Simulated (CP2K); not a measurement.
# C4H4 (1-buten-3-yne) at GFN2-xTB

What is the vertical ionisation energy of C4H4 (1-buten-3-yne) at GFN2-xTB? 

Program for the calculation: CP2K 2026.2.

### 1 Starting point

The species is C4H4 (8 atoms), meant as a singlet with charge 0. As SMILES, `C#CC=C`. Geometry: relaxed at PBE0-D4/def2-TZVP.

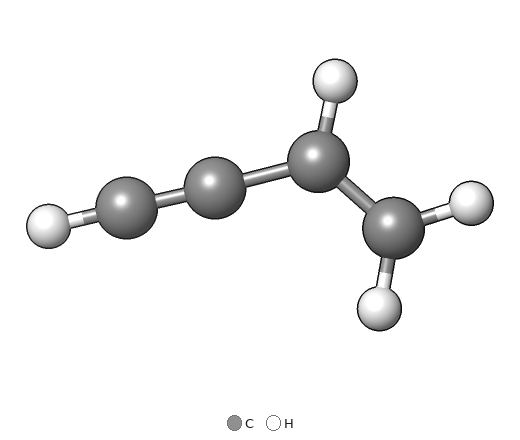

Viewed from a chosen angle; carbon grey, hydrogen white.

### 2 The energy at GFN2-xTB

File job.inp:

```
&GLOBAL
  PROJECT_NAME job
  RUN_TYPE ENERGY
  PRINT_LEVEL MEDIUM
&END GLOBAL

&FORCE_EVAL
  METHOD QUICKSTEP
  &DFT
    CHARGE 0
    MULTIPLICITY 1
    &QS
      METHOD XTB
      EPS_DEFAULT 1.0E-10
      &XTB
        GFN_TYPE TBLITE
        &TBLITE
          METHOD GFN2
        &END TBLITE
        CHECK_ATOMIC_CHARGES F
      &END XTB
    &END QS
    &POISSON
      PERIODIC NONE
      POISSON_SOLVER ANALYTIC
    &END POISSON
    &SCF
      SCF_GUESS ATOMIC
      EPS_SCF 1.0E-07
      MAX_SCF 150
      ADDED_MOS 8
      &DIAGONALIZATION
        ALGORITHM STANDARD
      &END DIAGONALIZATION
      &MIXING
        METHOD DIRECT_P_MIXING
        ALPHA 0.4
      &END MIXING
      &SMEAR ON
        METHOD FERMI_DIRAC
        ELECTRONIC_TEMPERATURE [K] 300
      &END SMEAR
    &END SCF
    &PRINT
      &MOMENTS
        PERIODIC F
        REFERENCE COM
        MAX_MOMENT 1
      &END MOMENTS
      &MO ON
        ENERGIES T
        OCCUPATION_NUMBERS T
        NDIGITS 6
        &EACH
          QS_SCF 0
        &END EACH
        ADD_LAST NUMERIC
      &END MO
      &HIRSHFELD OFF
      &END HIRSHFELD
    &END PRINT
  &END DFT
  &SUBSYS
    &CELL
      ABC [angstrom] 15.1 16.2 14.4
      PERIODIC NONE
    &END CELL
    &COORD
      UNIT bohr
      C     -2.0624660     2.9861452    -1.6900577
      C     -0.6507461     1.5798110    -0.5954527
      C      1.0531633    -0.0188595     0.7160739
      C      0.8458981    -2.5251654     0.8200089
      H     -3.3207590     4.2163380    -2.6633422
      H      2.6072929     0.9179156     1.6786626
      H      2.2102615    -3.6457919     1.8543316
      H     -0.6826447    -3.5103741    -0.1202055
    &END COORD
    &TOPOLOGY
      &CENTER_COORDINATES
      &END CENTER_COORDINATES
    &END TOPOLOGY
  &END SUBSYS
&END FORCE_EVAL
```

Started as:

```sh
$ OMP_NUM_THREADS=1 cp2k.psmp job.inp > job.out
```

Log:

```text
CP2K| version string:                                       CP2K version 2026.2
[...]
 GLOBAL| Method name                                                        CP2K
[...]
 GLOBAL| Run type                                                         ENERGY
[...]
                             - Atoms:                                          8
[...]
                             - Spherical basis functions:                     20
[...]
 Number of electrons:                                                         20
[...]
  *** SCF run converged in    13 steps ***
[...]
  Fermi energy:                                                -0.27166960572272
[...]
 TB_DIPOLE| Moment [Debye]          0.17197639      -0.12290416       0.12864158
 TB_DIPOLE| Derivative [a.u.]       0.00000000       0.00000000       0.00000000
[...]
 ENERGY| Total FORCE_EVAL ( QS ) energy [hartree]            -10.489149667711851
[...]
```

It took 0.26 s on 1 thread of Arm Neoverse V1, shared host.

### 3 The doublet cation, same level

File mol.inp:

```
&GLOBAL
   PROJECT mol
   RUN_TYPE ENERGY
   PRINT_LEVEL MEDIUM
&END GLOBAL

&FORCE_EVAL
   METHOD Quickstep
   &DFT
      CHARGE 1
      MULTIPLICITY 2
      LSD T
      ! Quickstep
      &QS
         METHOD XTB
         EPS_DEFAULT 1.0E-10
         &XTB
            GFN_TYPE TBLITE
            &TBLITE
               METHOD GFN2
            &END TBLITE
            CHECK_ATOMIC_CHARGES F
         &END XTB
      &END QS
      &POISSON
         PERIODIC NONE
         POISSON_SOLVER ANALYTIC
      &END POISSON
      ! self-consistent field
      &SCF
         SCF_GUESS ATOMIC
         EPS_SCF 1.0E-07
         MAX_SCF 150
         ADDED_MOS 8
         &DIAGONALIZATION
            ALGORITHM STANDARD
         &END DIAGONALIZATION
         &MIXING
            METHOD DIRECT_P_MIXING
            ALPHA 0.4
         &END MIXING
         &SMEAR ON
            METHOD FERMI_DIRAC
            ELECTRONIC_TEMPERATURE [K] 300
            FIXED_MAGNETIC_MOMENT 1.0
         &END SMEAR
      &END SCF
      &PRINT
         &MOMENTS
            PERIODIC F
            REFERENCE COM
            MAX_MOMENT 1
         &END MOMENTS
         &MO ON
            ENERGIES T
            OCCUPATION_NUMBERS T
            NDIGITS 6
            &EACH
               QS_SCF 0
            &END EACH
            ADD_LAST NUMERIC
         &END MO
         &HIRSHFELD OFF
         &END HIRSHFELD
      &END PRINT
   &END DFT
   &SUBSYS
      &CELL
         ABC 15.1 16.2 14.4
         PERIODIC NONE
      &END CELL
      &COORD
         UNIT bohr
         C     -2.0624660     2.9861452    -1.6900577
         C     -0.6507461     1.5798110    -0.5954527
         C      1.0531633    -0.0188595     0.7160739
         C      0.8458981    -2.5251654     0.8200089
         H     -3.3207590     4.2163380    -2.6633422
         H      2.6072929     0.9179156     1.6786626
         H      2.2102615    -3.6457919     1.8543316
         H     -0.6826447    -3.5103741    -0.1202055
      &END COORD
      &TOPOLOGY
         &CENTER_COORDINATES
         &END CENTER_COORDINATES
      &END TOPOLOGY
   &END SUBSYS
&END FORCE_EVAL
```

Started as:

```sh
$ OMP_NUM_THREADS=1 cp2k.psmp mol.inp > mol.out
```

Log:

```text
CP2K| version string:                                       CP2K version 2026.2
[...]
 GLOBAL| Method name                                                        CP2K
[...]
 GLOBAL| Run type                                                         ENERGY
[...]
                             - Atoms:                                          8
[...]
                             - Spherical basis functions:                     20
[...]
 Number of electrons:                                                         10
[...]
  *** SCF run converged in    19 steps ***
[...]
  Fermi energy:                                                -0.61156923083916
[...]
 TB_DIPOLE| Moment [Debye]          0.18565004      -0.68692770       0.19295551
 TB_DIPOLE| Derivative [a.u.]       0.00000000       0.00000000       0.00000000
[...]
 ENERGY| Total FORCE_EVAL ( QS ) energy [hartree]             -9.961533390627313
[...]
```

Run time: 0.3 s. Hardware: 1 thread of Arm Neoverse V1, shared host.

### 4 Outcome

At GFN2-xTB:

| quantity | value |
| --- | --- |
| singlet C4H4: total energy | -10.48915 Eh |
| singlet C4H4: dipole moment (from atomic charges alone) | 0.25 D |
| singlet C4H4: HOMO energy | -10.68 eV |
| singlet C4H4: LUMO energy | -6.50 eV |
| singlet C4H4: HOMO–LUMO gap | 4.19 eV |
| singlet C4H4: dispersion energy | -8.87 kJ/mol |
| doublet cation: total energy | -9.96153 Eh |
| doublet cation: HOMO energy (highest over α and β) | -18.32 eV |
| doublet cation: LUMO energy (lowest over α and β) | -18.06 eV |
| doublet cation: dispersion energy | -7.05 kJ/mol |
| vertical ionisation energy (to the doublet cation) | 14.357 eV |

**Reading.** The vertical ionisation energy comes to 14.36 eV (1385 kJ/mol). No empirical shift is applied, and without it xTB methods put this difference several eV too high. The dipole (singlet C4H4) comes from point charges on the atoms alone, without atomic dipoles, so it is partial.
